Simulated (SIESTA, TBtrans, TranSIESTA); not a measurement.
# Transport through Si chain with one bond drawn out by 0.5 Å, part 3 of 5

Aim: the current through Si chain with one bond drawn out by 0.5 Å as the bias grows, with the potential solved under bias. The current runs along the third cell vector; the first and last atoms are layers of the leads.

SIESTA 5.4.2, TranSIESTA 5.4.2 and TBtrans 5.4.2; PBE, numerical atomic orbitals (DZP), PseudoDojo norm-conserving files converted to PSML; Green functions with half-infinite leads (the session's first sound run).

So far, transmission at the Fermi level: step 4 (transmission at zero bias) 2.09. Also open channels of the lead: step 4 3.00.

## (6) Transmission and current under bias, case first run, bias 0.1 V

This step: PBE, numerical atomic orbitals (DZP), PseudoDojo norm-conserving files converted to PSML; open system by non-equilibrium Green functions (TBtrans 5.4.2).

The transmission is formed anew from the Hamiltonian under bias, and the current is its integral weighted by the difference of the leads' Fermi functions.

TBT.fdf

```
TS.Voltage 0.1 eV
%block TBT.k
  1 0 0 0.0
  0 1 0 0.0
  0 0 1 0.0
%endblock TBT.k
%block TBT.Contour.line
  from -2.0125 eV to 2.0125 eV
  delta 0.025 eV
  method mid-rule
%endblock TBT.Contour.line
TBT.T.Bulk true
TBT.DOS.Gf true
TBT.T.Eig 3
TBT.Elecs.Eta 0.0001 eV
TBT.DOS.A true
TBT.Current.Orb true
%include DEV.fdf
```

Launch:

```console
OMP_NUM_THREADS=1 mpirun -n 2 tbtrans TBT.fdf > main.tbt0.1.out
```

What it wrote:

```text
[set-up: chosen lines alone; mixer, timer, moment and ruler lines and repeats of a warning are left out throughout]
                           *  WELCOME TO TBtrans  *
reinit: Reading from file TBT.fdf
reinit: System Label: DEV
tbt: Number of transport k-points = 1
tbt: Electronic temperature (reference)             =  300.0000 K
tbt: Voltage                                        =    0.1000 Volts
tbt:           >> Electrodes <<
tbt: >> Left
tbt:   Chemical shift                               =    0.050000 eV
tbt:   Electronic temperature                       =  300.000000 K
tbt:   Electrode self-energy imaginary Eta          =  0.1000E-03 eV
tbt: >> Right
tbt:   Chemical shift                               =   -0.050000 eV
tbt:   Electronic temperature                       =  300.000000 K
tbt:   Electrode self-energy imaginary Eta          =  0.1000E-03 eV
ts:              >> TBtrans contour <<
 Left principal cell is perfect!
 Right principal cell is perfect!
Region (4): [A]-device
  [ 5 -- 8 ]
  [ 1 -- 4 ]
  [ 5 -- 7 ]
  [ 9 -- 12 ]
  [ 6 -- 8 ]
Region (2): [TRI] device region
tbt: [memory] sum of electrode and sparse: 625.641 kB
tbt: Estimated file size of DEV.TBT.nc: 1.677 MB
[...]
Currents (ensure entire Fermi function window):
Left -> Right, V [V] / I [A]: 0.100000     V / 0.809053E-05 A
Left -> Right, V [V] / P [W]: 0.100000     V / -.401773E-06 W
```

Wall time 2 s (2 MPI ranks of Arm Neoverse V1, shared host); peak memory 0.18 GiB.

This step gave:

- transmission at the Fermi level: 2.090
- current: 1.62e-5 A, both spins

One spin; bias 0.1 V; set to 0 where a lead has no channel. The transmission by energy, zero at the mean Fermi level:

```
energy (eV)  transmission
     -2.000             0
     -1.800             0
     -1.600             0
     -1.400             0
     -1.200         0.130
     -1.000         0.479
     -0.800          1.16
     -0.600          1.63
     -0.400          1.88
     -0.200          2.02
      0.000          2.09
      0.200          2.12
      0.400          2.13
      0.600          2.13
      0.800          2.13
      1.000          2.13
      1.200          2.13
      1.400          2.13
      1.600          2.14
      1.800          2.15
      2.000          2.17
```

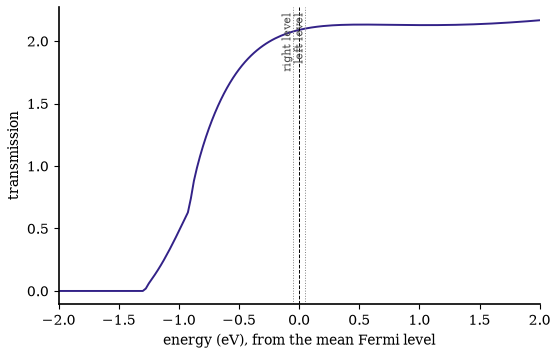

Transmission against energy.

The current is 16.2 μA for both spins, so I/V is 2.09 G0. TBtrans prints one spin, half of that. By hand: Landauer's sum over the window from -0.05 to 0.05 eV: T at five even points is 2.08, 2.08, 2.09, 2.10, 2.10, Simpson's rule gives a mean of 2.09, and I ≈ 77.48 µS × 2.09 × 0.1 V = 16.2 μA, with sharp Fermi edges.

## (7) The open system under bias, case first run, bias 0.2 V

This step: PBE, numerical atomic orbitals (DZP), PseudoDojo norm-conserving files converted to PSML; open system by non-equilibrium Green functions (TranSIESTA 5.4.2).

The bias moves on to 0.2 V from the last converged density.

DEV.fdf

```
SystemLabel DEV
NumberOfAtoms 12
NumberOfSpecies 1
%block ChemicalSpeciesLabel
  1 14 Si
%endblock ChemicalSpeciesLabel
LatticeConstant 1.0 Ang
%block LatticeVectors
  9.000000 0.000000 0.000000
  0.000000 9.000000 0.000000
  0.000000 0.000000 26.900000
%endblock LatticeVectors
AtomicCoordinatesFormat Ang
%block AtomicCoordinatesAndAtomicSpecies
  4.500000 4.500000 1.100000 1
  4.500000 4.500000 3.300000 1
  4.500000 4.500000 5.500000 1
  4.500000 4.500000 7.700000 1
  4.500000 4.500000 9.900000 1
  4.500000 4.500000 12.100000 1
  4.500000 4.500000 14.800000 1
  4.500000 4.500000 17.000000 1
  4.500000 4.500000 19.200000 1
  4.500000 4.500000 21.400000 1
  4.500000 4.500000 23.600000 1
  4.500000 4.500000 25.800000 1
%endblock AtomicCoordinatesAndAtomicSpecies
XC.Functional GGA
XC.Authors PBE
PAO.BasisSize DZP
PAO.EnergyShift 0.01 Ry
PAO.SplitNorm 0.15
Mesh.Cutoff 250 Ry
ElectronicTemperature 300 K
Spin non-polarized
MaxSCFIterations 120
SCF.MustConverge true
SCF.DM.Tolerance 0.002
SCF.H.Tolerance 0.03 eV
TS.SCF.DM.Tolerance 0.0001
TS.SCF.H.Tolerance 3.675e-04 Ry
SCF.Mixer.Method Pulay
SCF.Mixer.Weight 0.1
SCF.Mixer.History 4
WriteMullikenPop 1
%block kgrid.MonkhorstPack
  1 0 0 0.0
  0 1 0 0.0
  0 0 6 0.0
%endblock kgrid.MonkhorstPack
%block TS.Elecs
  Left
  Right
%endblock TS.Elecs
%block TS.Elec.Left
  HS ELEC.TSHS
  DM-init bulk
  chemical-potential Left
  semi-inf-direction -A3
  electrode-position 1
  bulk true
  Eta 0.0001 eV
  Out-of-core true
  tbt.Out-of-core false
%endblock TS.Elec.Left
%block TS.Elec.Right
  HS ELEC.TSHS
  DM-init bulk
  chemical-potential Right
  semi-inf-direction +A3
  electrode-position end -1
  bulk true
  Eta 0.0001 eV
  Out-of-core true
  tbt.Out-of-core false
%endblock TS.Elec.Right
%block TS.ChemPots
  Left
  Right
%endblock TS.ChemPots
%block TS.ChemPot.Left
  mu V/2
  contour.eq
    begin
      C-Left
      T-Left
    end
%endblock TS.ChemPot.Left
%block TS.Contour.C-Left
  part circle
  from -30.0 eV + V/2 to -10 kT + V/2
  points 25
  method g-legendre
%endblock TS.Contour.C-Left
%block TS.Contour.T-Left
  part tail
  from prev to inf
  points 10
  method g-fermi
%endblock TS.Contour.T-Left
%block TS.ChemPot.Right
  mu -V/2
  contour.eq
    begin
      C-Right
      T-Right
    end
%endblock TS.ChemPot.Right
%block TS.Contour.C-Right
  part circle
  from -30.0 eV - V/2 to -10 kT - V/2
  points 25
  method g-legendre
%endblock TS.Contour.C-Right
%block TS.Contour.T-Right
  part tail
  from prev to inf
  points 10
  method g-fermi
%endblock TS.Contour.T-Right
TS.Elecs.Neglect.Principal true
TS.Contours.Eq.Pole 2.5 eV
%block TS.Contours.nEq
  neq
%endblock TS.Contours.nEq
%block TS.Contour.nEq.neq
  part line
  from -|V|/2 - 5 kT to |V|/2 + 5 kT
  delta 0.02 eV
  method mid-rule
%endblock TS.Contour.nEq.neq
SaveElectrostaticPotential true
DM.UseSaveDM true
SolutionMethod transiesta
TS.Voltage 0.2 eV
TS.SCF.dQ.Converge false
TS.Contours.nEq.Eta 0.005 eV
```

Launch:

```console
OMP_NUM_THREADS=1 mpirun -n 2 siesta DEV.fdf > main.scf0.2.out
```

What it wrote:

```text
[...]
initatomlists: Number of atoms, orbitals, and projectors:     12   156   216
siesta: k-grid: Number of k-points = 4
ts: Voltage                                         =    0.2000 Volts
Attempting to read DM, EDM from TSDE file... Succeeded...
InitMesh: MESH = 90 x 90 x 256 = 2073600
[...]
iscf     Eharris(eV)        E_KS(eV)     FreeEng(eV)     dDmax    Ef(eV) dHmax(eV)
[...]
ts-scf:    6    -1786.798903    -1786.786583    -1786.786583  0.000993 -4.764534  0.004226
ts-q:    14.662    14.637     1.339    14.637     1.356 -0.584E-02
[...]
ts-q:    14.662    14.637     1.339    14.637     1.356 -0.584E-02
ts-scf:    9    -1786.785546    -1786.785929    -1786.785929  0.000022 -4.764534  0.001429
[...]
SCF Convergence by DM+H criterion
max |DM_out - DM_in|         :     0.0000216460
max |H_out - H_in|      (eV) :     0.0014293652
     Q(TS) - Q(dev)          :    -0.0058361270
SCF cycle converged after 9 iterations
Total charge                  [Q]  :     47.99416
Excess charge                [dQ]  : -5.83613E-03
siesta:         Total =   -1352.568808
siesta:         Fermi =      -4.764534
dhscf: Vacuum level (max, mean) =    0.056668   -0.060385 eV
Job completed
```

Elapsed: 15 s, on 2 MPI ranks; peak memory 0.62 GiB.

The potential energy less that at 0 V, bias 0.2 V oscillates, so the rows of the table below give means over windows of 2 Å about each position, cut where the curve ends. Its maxima inside the range that stand out by 2 % of the span (Å: eV): 8.0: 0.101, 11.2: 0.0471, 17.0: -0.0117, 21.3: -0.0795. Its minima: 5.7: 0.0779, 9.9: 0.00557, 15.7: -0.0501, 18.9: -0.103.

Electrostatic, mean over the points within 1.5 Å of the atoms' projections. Potential energy less that at 0 V, bias 0.2 V against z; means over each step:

```
z (Å)  potential energy less that at 0 V, bias 0.2 V (eV)
    0                                              0.0976
    2                                              0.0905
    4                                              0.0819
    6                                              0.0797
    8                                              0.0902
   10                                              0.0248
   12                                              0.0409
   14                                             -0.0267
   16                                             -0.0384
   18                                             -0.0627
   20                                             -0.0881
   22                                             -0.0807
   24                                             -0.0874
   26                                             -0.0960
```

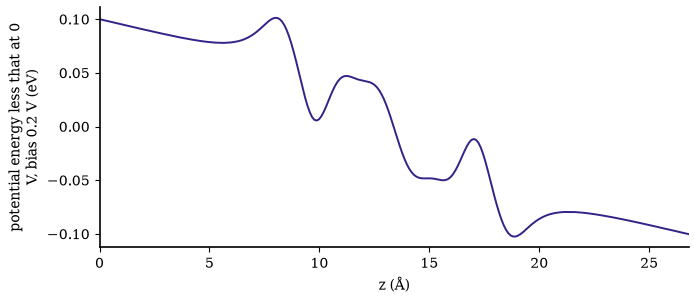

Potential energy less that at 0 V, bias 0.2 V against z.

The open region is not held to a fixed charge; it ends 0.0058 electron under neutrality, which is small. Over a third of the bias falls in the electrode layers or within 2 Å of them; a longer scattering region was not tried.

## (8) Transmission and current under bias, case first run, bias 0.2 V

This step: PBE, numerical atomic orbitals (DZP), PseudoDojo norm-conserving files converted to PSML; open system by non-equilibrium Green functions (TBtrans 5.4.2).

TBT.fdf, as its differences from that of step 6:

```diff
@@ -1,2 +1,2 @@
-TS.Voltage 0.1 eV
+TS.Voltage 0.2 eV
 %block TBT.k
```

Launch:

```console
OMP_NUM_THREADS=1 mpirun -n 2 tbtrans TBT.fdf > main.tbt0.2.out
```

What it wrote:

```text
[set-up: chosen lines alone; mixer, timer, moment and ruler lines and repeats of a warning are left out throughout]
                           *  WELCOME TO TBtrans  *
reinit: Reading from file TBT.fdf
reinit: System Label: DEV
tbt: Number of transport k-points = 1
tbt: Electronic temperature (reference)             =  300.0000 K
tbt: Voltage                                        =    0.2000 Volts
tbt:           >> Electrodes <<
tbt: >> Left
tbt:   Chemical shift                               =    0.100000 eV
tbt:   Electronic temperature                       =  300.000000 K
[...]
tbt:   Chemical shift                               =   -0.100000 eV
tbt:   Electronic temperature                       =  300.000000 K
tbt:   Electrode self-energy imaginary Eta          =  0.1000E-03 eV
ts:              >> TBtrans contour <<
 Left principal cell is perfect!
 Right principal cell is perfect!
Region (4): [A]-device
  [ 5 -- 8 ]
  [ 1 -- 4 ]
  [ 5 -- 7 ]
  [ 9 -- 12 ]
  [ 6 -- 8 ]
Region (2): [TRI] device region
tbt: [memory] sum of electrode and sparse: 625.641 kB
tbt: Estimated file size of DEV.TBT.nc: 1.677 MB
[...]
Currents (ensure entire Fermi function window):
Left -> Right, V [V] / I [A]: 0.200000     V / 0.161329E-04 A
Left -> Right, V [V] / P [W]: 0.200000     V / -.160312E-05 W
```

Elapsed: 2 s, on 2 MPI ranks; peak memory 0.19 GiB.

One spin; bias 0.2 V; set to 0 where a lead has no channel. Transmission against energy, zero at the mean Fermi level:

```
energy (eV)  transmission
    -2.0000             0
    -1.7500             0
    -1.5000             0
    -1.2500             0
    -1.0000         0.495
    -0.7500          1.28
    -0.5000          1.77
    -0.2500          1.99
     0.0000          2.08
     0.2500          2.12
     0.5000          2.13
     0.7500          2.13
     1.0000          2.13
     1.2500          2.13
     1.5000          2.14
     1.7500          2.15
     2.0000          2.17
```

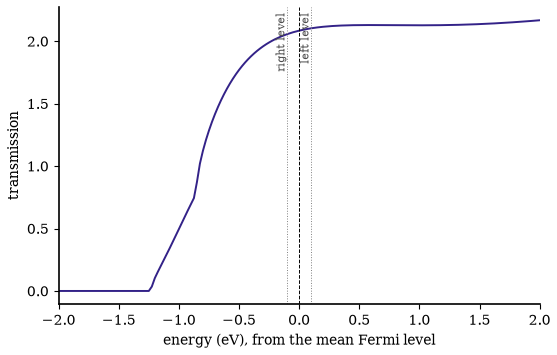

Transmission against energy.

The current is 32.3 μA for both spins, so I/V is 2.08 G0. TBtrans prints one spin, half of that.

## (9) Self-consistent junction under bias, case first run, bias 0.4 V

This step: PBE, numerical atomic orbitals (DZP), PseudoDojo norm-conserving files converted to PSML; open system by non-equilibrium Green functions (TranSIESTA 5.4.2).

The bias moves on to 0.4 V from the last converged density.

DEV.fdf, as its differences from that of step 7:

```diff
@@ -134,3 +134,3 @@
 SolutionMethod transiesta
-TS.Voltage 0.2 eV
+TS.Voltage 0.4 eV
 TS.SCF.dQ.Converge false
```

Launch:

```console
OMP_NUM_THREADS=1 mpirun -n 2 siesta DEV.fdf > main.scf0.4.out
```

What it wrote:

```text
[...]
initatomlists: Number of atoms, orbitals, and projectors:     12   156   216
siesta: k-grid: Number of k-points = 4
ts: Voltage                                         =    0.4000 Volts
Attempting to read DM, EDM from TSDE file... Succeeded...
InitMesh: MESH = 90 x 90 x 256 = 2073600
[...]
iscf     Eharris(eV)        E_KS(eV)     FreeEng(eV)     dDmax    Ef(eV) dHmax(eV)
[...]
ts-scf:    9    -1786.739163    -1786.740181    -1786.740181  0.000244 -4.764534  0.003141
ts-q:    14.666    14.637     1.329    14.637     1.362 -0.694E-02
[...]
ts-q:    14.666    14.637     1.329    14.637     1.362 -0.719E-02
ts-scf:   12    -1786.739226    -1786.739180    -1786.739180  0.000027 -4.764534  0.000517
[...]
SCF Convergence by DM+H criterion
max |DM_out - DM_in|         :     0.0000274141
max |H_out - H_in|      (eV) :     0.0005168322
     Q(TS) - Q(dev)          :    -0.0071933663
SCF cycle converged after 12 iterations
Total charge                  [Q]  :     47.99281
Excess charge                [dQ]  : -7.19337E-03
siesta:         Total =   -1352.522060
siesta:         Fermi =      -4.764534
dhscf: Vacuum level (max, mean) =    0.156667   -0.063430 eV
Job completed
```

The job ended after 18 s (2 MPI ranks; peak memory 0.62 GiB).

The potential energy less that at 0 V, bias 0.4 V oscillates, so the rows of the table below give means over windows of 2 Å about each position, cut where the curve ends. Its maxima inside the range that stand out by 2 % of the span (Å: eV): 8.0: 0.201, 11.2: 0.0930, 17.0: -0.0326, 21.4: -0.161. Its minima: 5.7: 0.156, 9.9: 0.00861, 15.7: -0.105, 18.9: -0.206.

Electrostatic, mean over the points within 1.5 Å of the atoms' projections. Potential energy less that at 0 V, bias 0.4 V against z; means over each step:

```
z (Å)  potential energy less that at 0 V, bias 0.4 V (eV)
    0                                               0.195
    2                                               0.181
    4                                               0.164
    6                                               0.159
    8                                               0.179
   10                                              0.0476
   12                                              0.0786
   14                                             -0.0608
   16                                             -0.0832
   18                                              -0.130
   20                                              -0.178
   22                                              -0.163
   24                                              -0.176
   26                                              -0.192
```

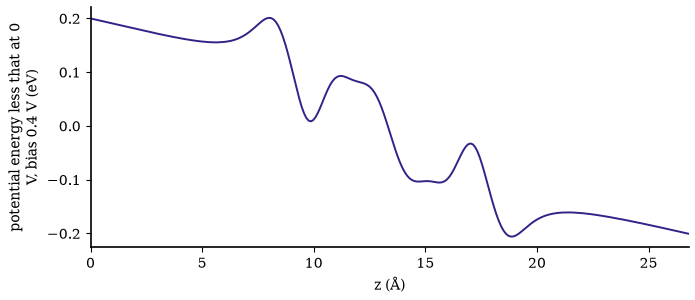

Potential energy less that at 0 V, bias 0.4 V against z.

The open region is not held to a fixed charge; it ends 0.0072 electron under neutrality, which is small. Over a third of the bias falls in the electrode layers or within 2 Å of them; a longer scattering region was not tried.

## (10) Transmission and current under bias, case first run, bias 0.4 V

This step: PBE, numerical atomic orbitals (DZP), PseudoDojo norm-conserving files converted to PSML; open system by non-equilibrium Green functions (TBtrans 5.4.2).

TBT.fdf, as its differences from that of step 8:

```diff
@@ -1,2 +1,2 @@
-TS.Voltage 0.2 eV
+TS.Voltage 0.4 eV
 %block TBT.k
```

Launch:

```console
OMP_NUM_THREADS=1 mpirun -n 2 tbtrans TBT.fdf > main.tbt0.4.out
```

What it wrote:

```text
[set-up: chosen lines alone; mixer, timer, moment and ruler lines and repeats of a warning are left out throughout]
                           *  WELCOME TO TBtrans  *
reinit: Reading from file TBT.fdf
reinit: System Label: DEV
tbt: Number of transport k-points = 1
tbt: Electronic temperature (reference)             =  300.0000 K
tbt: Voltage                                        =    0.4000 Volts
tbt:           >> Electrodes <<
tbt: >> Left
tbt:   Chemical shift                               =    0.200000 eV
tbt:   Electronic temperature                       =  300.000000 K
[...]
tbt:   Chemical shift                               =   -0.200000 eV
tbt:   Electronic temperature                       =  300.000000 K
tbt:   Electrode self-energy imaginary Eta          =  0.1000E-03 eV
ts:              >> TBtrans contour <<
 Left principal cell is perfect!
 Right principal cell is perfect!
Region (4): [A]-device
  [ 5 -- 8 ]
  [ 1 -- 4 ]
  [ 5 -- 7 ]
  [ 9 -- 12 ]
  [ 6 -- 8 ]
Region (2): [TRI] device region
tbt: [memory] sum of electrode and sparse: 625.641 kB
tbt: Estimated file size of DEV.TBT.nc: 1.677 MB
[...]
Currents (ensure entire Fermi function window):
Left -> Right, V [V] / I [A]: 0.400000     V / 0.318777E-04 A
Left -> Right, V [V] / P [W]: 0.400000     V / -.631515E-05 W
```

The job ended after 1.9 s (2 MPI ranks; peak memory 0.19 GiB).

One spin; bias 0.4 V; set to 0 where a lead has no channel. Table of transmission by energy, zero at the mean Fermi level:

```
energy (eV)  transmission
    -2.0000             0
    -1.7500             0
    -1.5000             0
    -1.2500             0
    -1.0000         0.571
    -0.7500          1.11
    -0.5000          1.75
    -0.2500          1.97
     0.0000          2.06
     0.2500          2.10
     0.5000          2.12
     0.7500          2.12
     1.0000          2.13
     1.2500          2.13
     1.5000          2.14
     1.7500          2.16
     2.0000          2.17
```

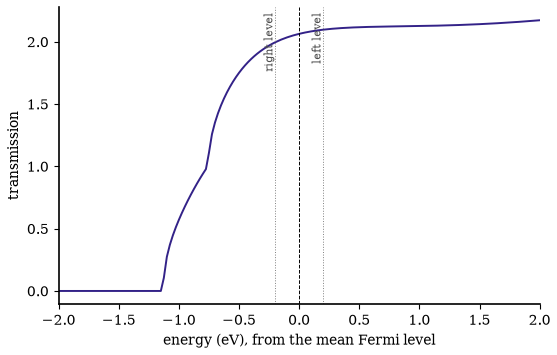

Transmission against energy.

The current is 63.8 μA for both spins, so I/V is 2.06 G0. TBtrans prints one spin, half of that.

## (11) Transmission and current under bias, case first run, bias 0.7 V

The self-consistent run for this step, of the same form as before, is left out; it ended after 14 cycles with 0.011 electron out of balance.

TBT.fdf, as its differences from that of step 10:

```diff
@@ -1,2 +1,2 @@
-TS.Voltage 0.4 eV
+TS.Voltage 0.7 eV
 %block TBT.k
```

Launch:

```console
OMP_NUM_THREADS=1 mpirun -n 2 tbtrans TBT.fdf > main.tbt0.7.out
```

What it wrote:

```text
[set-up: chosen lines alone; mixer, timer, moment and ruler lines and repeats of a warning are left out throughout]
                           *  WELCOME TO TBtrans  *
reinit: Reading from file TBT.fdf
reinit: System Label: DEV
tbt: Number of transport k-points = 1
tbt: Electronic temperature (reference)             =  300.0000 K
tbt: Voltage                                        =    0.7000 Volts
tbt:           >> Electrodes <<
tbt: >> Left
tbt:   Chemical shift                               =    0.350000 eV
tbt:   Electronic temperature                       =  300.000000 K
[...]
tbt:   Chemical shift                               =   -0.350000 eV
tbt:   Electronic temperature                       =  300.000000 K
tbt:   Electrode self-energy imaginary Eta          =  0.1000E-03 eV
ts:              >> TBtrans contour <<
 Left principal cell is perfect!
 Right principal cell is perfect!
Region (4): [A]-device
  [ 5 -- 8 ]
  [ 1 -- 4 ]
  [ 5 -- 7 ]
  [ 9 -- 12 ]
  [ 6 -- 8 ]
Region (2): [TRI] device region
tbt: [memory] sum of electrode and sparse: 625.641 kB
tbt: Estimated file size of DEV.TBT.nc: 1.677 MB
[...]
Currents (ensure entire Fermi function window):
Left -> Right, V [V] / I [A]: 0.700000     V / 0.538067E-04 A
Left -> Right, V [V] / P [W]: 0.700000     V / -.184729E-04 W
```

The job ended after 1.9 s (2 MPI ranks; peak memory 0.19 GiB).

One spin; bias 0.7 V; set to 0 where a lead has no channel. Table of transmission by energy, zero at the mean Fermi level:

```
energy (eV)  transmission
     -2.000             0
     -1.800             0
     -1.600             0
     -1.400             0
     -1.200             0
     -1.000             0
     -0.800          1.14
     -0.600          1.35
     -0.400          1.79
     -0.200          1.93
      0.000          2.00
      0.200          2.04
      0.400          2.07
      0.600          2.09
      0.800          2.11
      1.000          2.12
      1.200          2.14
      1.400          2.15
      1.600          2.16
      1.800          2.17
      2.000          2.19
```

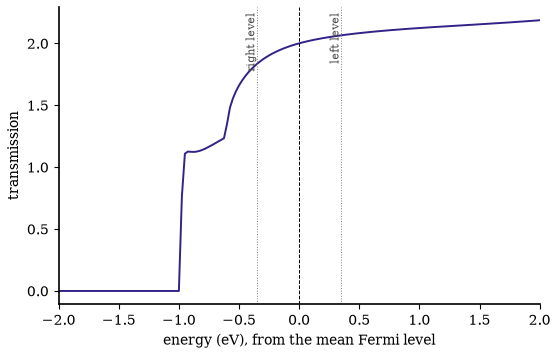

Transmission against energy.

The current is 108 μA for both spins, so I/V is 1.98 G0. TBtrans prints one spin, half of that.

(Part 3 of 5 ends here.)

[Logs are printed without paths, hosts, clocks, repeated set-up lines and the standing remarks that a program may print on its own settings, such as how far it seeks lower states.]

[Hosts, paths, dates, database ids (printed as entryN), source tags and the programs' standing remarks are cut or masked in the printed files.]

[The hand estimate by Mott's formula is printed only where it lies within 25 % of the full integral.]
